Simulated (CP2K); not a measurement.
# C3H4F2 (SMILES C/C(F)=C/F) at GFN1-xTB

What is the energy change on altering one bond length of C3H4F2 at GFN1-xTB? 

The results are computed with CP2K 2026.2.

6 further runs of the same task are left out: 1 that didn't finish, 5 set aside as unsound or not needed.

## 1. The structure to begin with

C3H4F2: 9 atoms, total charge 0, spin state singlet. SMILES: `C/C(F)=C/F`. The shape is that of a GFN2-xTB optimisation.

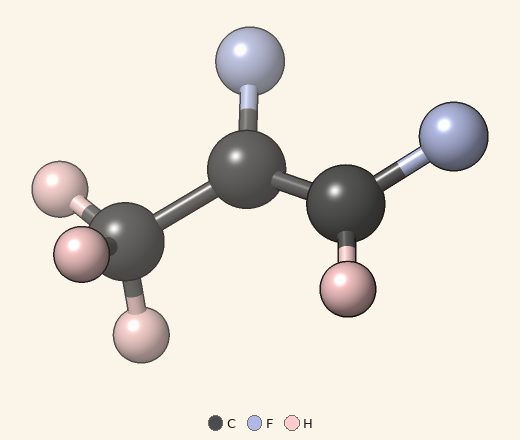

The structure, seen from a chosen angle (carbon dark grey, fluorine light blue, hydrogen pink).

## 2. Energy and forces at GFN1-xTB

File qs.inp:

```
&GLOBAL
  PROJECT_NAME qs
  RUN_TYPE ENERGY_FORCE
  PRINT_LEVEL MEDIUM
&END GLOBAL
&FORCE_EVAL
  METHOD QUICKSTEP
  &DFT
    &QS
      METHOD XTB
      EPS_DEFAULT 1.0E-10
      &XTB
        GFN_TYPE TBLITE
        &TBLITE
          METHOD GFN1
        &END TBLITE
        CHECK_ATOMIC_CHARGES F
      &END XTB
    &END QS
    &POISSON
      PERIODIC NONE
      POISSON_SOLVER ANALYTIC
    &END POISSON
    &SCF
      SCF_GUESS ATOMIC
      EPS_SCF 1.0E-06
      MAX_SCF 150
      ADDED_MOS 2
      &DIAGONALIZATION
        ALGORITHM STANDARD
      &END DIAGONALIZATION
      &MIXING
        METHOD DIRECT_P_MIXING
        ALPHA 0.4
      &END MIXING
      &SMEAR ON
        METHOD FERMI_DIRAC
        ELECTRONIC_TEMPERATURE [K] 300
      &END SMEAR
    &END SCF
    &PRINT
      &MOMENTS
        PERIODIC F
        REFERENCE COM
        MAX_MOMENT 1
      &END MOMENTS
      &MO ON
        ENERGIES T
        OCCUPATION_NUMBERS T
        NDIGITS 6
        &EACH
          QS_SCF 0
        &END EACH
        ADD_LAST NUMERIC
      &END MO
      &HIRSHFELD OFF
      &END HIRSHFELD
    &END PRINT
  &END DFT
  &SUBSYS
    &CELL
      ABC 13.1 14.3 11.7
      PERIODIC NONE
    &END CELL
    &COORD
      C     -0.150270    -1.145340    -0.203880
      C      0.444300     0.214040    -0.032520
      F      1.774300     0.271840    -0.244230
      C     -0.230130     1.304600     0.299590
      F      0.337640     2.510690     0.445970
      H     -0.583200    -1.498930     0.729670
      H      0.630670    -1.835700    -0.511820
      H     -0.930290    -1.134270    -0.961990
      H     -1.293010     1.313070     0.479210
    &END COORD
    &TOPOLOGY
      &CENTER_COORDINATES
      &END CENTER_COORDINATES
    &END TOPOLOGY
  &END SUBSYS
  &PRINT
    &FORCES ON
    &END FORCES
  &END PRINT
&END FORCE_EVAL
```

The run is started by

```sh
OMP_NUM_THREADS=1 cp2k.psmp -i qs.inp -o qs.out
```

What it wrote:

```text
CP2K| version string:                                       CP2K version 2026.2
[...]
 GLOBAL| Method name                                                        CP2K
[...]
 GLOBAL| Run type                                                   ENERGY_FORCE
[...]
                             - Atoms:                                          9
[...]
                             - Spherical basis functions:                     28
[...]
 Number of electrons:                                                         30
[...]
  *** SCF run converged in    11 steps ***
[...]
  Fermi energy:                                                -0.28299666504292
[...]
 TB_DIPOLE| Moment [Debye]         -2.52902547      -2.30114831      -0.03551195
 TB_DIPOLE| Derivative [a.u.]       0.00000000       0.00000000       0.00000000
[...]
 ENERGY| Total FORCE_EVAL ( QS ) energy [hartree]            -18.750709576155614
 FORCES| Atomic forces [hartree/bohr]
 FORCES|   Atom     x               y               z               |f|
 FORCES|      1  1.62571260E-03 -4.37254560E-04 -2.94778286E-04   1.70910130E-03
 FORCES|      2  6.57611781E-03  6.31894854E-03  1.22378666E-04   9.12082302E-03
 FORCES|      3 -7.53827191E-03 -1.46729516E-03  1.02396863E-03   7.74771000E-03
 FORCES|      4  4.36473848E-03  2.02780360E-03 -3.80644388E-04   4.82781727E-03
 FORCES|      5 -1.03415740E-03 -5.29638351E-03 -8.83687356E-04   5.46827790E-03
 FORCES|      6 -5.77745589E-04 -8.35120666E-04  1.55415898E-03   1.85650926E-03
 FORCES|      7  7.97874087E-04 -7.12492836E-04 -3.63842246E-04   1.12988065E-03
 FORCES|      8 -1.23079695E-03 -1.62653828E-04 -1.39968145E-03   1.87094243E-03
 FORCES|      9 -2.98347113E-03  5.64448416E-04  6.22127459E-04   3.09947489E-03
 FORCES| Sum    -2.00360561E-16 -1.33356867E-16  2.47198095E-17
 FORCES| Total atomic force                                       2.41949329E-16
[...]
```

Wall time 0.26 s (1 thread of Arm Neoverse V1, shared host).

## 3. The distorted shape at the same level

File run.inp:

```
&GLOBAL
   PROJECT run
   RUN_TYPE ENERGY_FORCE
   PRINT_LEVEL MEDIUM
&END GLOBAL
&FORCE_EVAL
   METHOD Quickstep
   &DFT
      &QS
         METHOD XTB
         EPS_DEFAULT 1.0E-10
         &XTB
            GFN_TYPE TBLITE
            &TBLITE
               METHOD GFN1
            &END TBLITE
            CHECK_ATOMIC_CHARGES F
         &END XTB
      &END QS
      &POISSON
         PERIODIC NONE
         POISSON_SOLVER ANALYTIC
      &END POISSON
      # self-consistent field
      &SCF
         SCF_GUESS ATOMIC
         EPS_SCF 1.0E-06
         MAX_SCF 150
         ADDED_MOS 2
         &DIAGONALIZATION
            ALGORITHM STANDARD
         &END DIAGONALIZATION
         &MIXING
            METHOD DIRECT_P_MIXING
            ALPHA 0.4
         &END MIXING
         &SMEAR ON
            METHOD FERMI_DIRAC
            ELECTRONIC_TEMPERATURE [K] 300
         &END SMEAR
      &END SCF
      # extra output
      &PRINT
         &MOMENTS
            PERIODIC F
            REFERENCE COM
            MAX_MOMENT 1
         &END MOMENTS
         &MO ON
            ENERGIES T
            OCCUPATION_NUMBERS T
            NDIGITS 6
            &EACH
               QS_SCF 0
            &END EACH
            ADD_LAST NUMERIC
         &END MO
         &HIRSHFELD OFF
         &END HIRSHFELD
      &END PRINT
   &END DFT
   &SUBSYS
      # vacuum box
      &CELL
         ABC 13.1 14.3 11.6
         PERIODIC NONE
      &END CELL
      &COORD
         C     -0.228279    -1.144233    -0.279698
         C      0.366291     0.215147    -0.108338
         F      1.696291     0.272947    -0.320048
         C     -0.308139     1.305707     0.223772
         F      0.259631     2.511797     0.370152
         H     -0.661209    -1.497823     0.653852
         H      0.552661    -1.834593    -0.587638
         H     -0.930290    -1.134270    -0.961990
         H     -1.371019     1.314177     0.403392
      &END COORD
      &TOPOLOGY
         &CENTER_COORDINATES
         &END CENTER_COORDINATES
      &END TOPOLOGY
   &END SUBSYS
   &PRINT
      &FORCES ON
      &END FORCES
   &END PRINT
&END FORCE_EVAL
```

The run is started by

```sh
OMP_NUM_THREADS=1 cp2k.psmp -i run.inp > run.out 2>&1
```

What it wrote:

```text
CP2K| version string:                                       CP2K version 2026.2
[...]
 GLOBAL| Method name                                                        CP2K
[...]
 GLOBAL| Run type                                                   ENERGY_FORCE
[...]
                             - Atoms:                                          9
[...]
                             - Spherical basis functions:                     28
[...]
 Number of electrons:                                                         30
[...]
  *** SCF run converged in    11 steps ***
[...]
  Fermi energy:                                                -0.28203086963846
[...]
 TB_DIPOLE| Moment [Debye]         -2.54358634      -2.32139457      -0.05100570
 TB_DIPOLE| Derivative [a.u.]       0.00000000       0.00000000       0.00000000
[...]
 ENERGY| Total FORCE_EVAL ( QS ) energy [hartree]            -18.741240822243235
 FORCES| Atomic forces [hartree/bohr]
 FORCES|   Atom     x               y               z               |f|
 FORCES|      1  6.73811862E-02 -2.45493945E-03  6.40541747E-02   9.30010122E-02
 FORCES|      2  8.42385068E-03  7.33327408E-03  1.52947811E-03   1.12728644E-02
 FORCES|      3 -7.32801702E-03 -1.15166781E-03  1.14428521E-03   7.50570189E-03
 FORCES|      4  4.34359619E-03  1.64370609E-03 -4.45662358E-04   4.66553454E-03
 FORCES|      5 -9.86855392E-04 -5.11628984E-03 -1.02691008E-03   5.31082382E-03
 FORCES|      6  1.19942930E-03 -1.11874018E-03  3.61604592E-03   3.97064205E-03
 FORCES|      7  2.57393104E-03 -8.83811658E-04  1.34243104E-03   3.03452882E-03
 FORCES|      8 -7.26241662E-02  1.20149831E-03 -7.08827615E-02   1.01489305E-01
 FORCES|      9 -2.98295484E-03  5.46970461E-04  6.68919033E-04   3.10558351E-03
 FORCES| Sum    -1.97758476E-16  3.55618313E-17  9.85539775E-17
 FORCES| Total atomic force                                       2.23798895E-16
[...]
```

Wall time 0.26 s (1 thread of Arm Neoverse V1, shared host).

## 4. Outcome

At GFN1-xTB:

```
                                                         quantity         value
                                        first shape: total energy  -18.75071 Eh
           first shape: dipole moment (from atomic charges alone)        3.42 D
                                         first shape: HOMO energy     -11.90 eV
                                         first shape: LUMO energy      -6.80 eV
                                       first shape: HOMO–LUMO gap       5.09 eV
                            first shape: largest force on an atom    0.469 eV/Å
                                    distorted shape: total energy  -18.74124 Eh
       distorted shape: dipole moment (from atomic charges alone)        3.44 D
                                     distorted shape: HOMO energy     -11.89 eV
                                     distorted shape: LUMO energy      -6.78 eV
                                   distorted shape: HOMO–LUMO gap       5.11 eV
                        distorted shape: largest force on an atom    5.219 eV/Å
energy change with the C1–H8 bond shortened from 1.088 to 0.979 Å      0.258 eV
```

With the C1–H8 bond shortened from 1.088 to 0.979 Å the energy rises by 0.26 eV (5.9 kcal/mol). The first shape isn't relaxed at this level, so the change isn't measured from a minimum. The largest force (first shape) is 0.47 eV/Å: the shape isn't a stationary point for this species at this level. The dipole (first shape) comes from point charges on the atoms alone, without atomic dipoles, so it is partial. The dipole (distorted shape) comes from point charges on the atoms alone, without atomic dipoles, so it is partial.
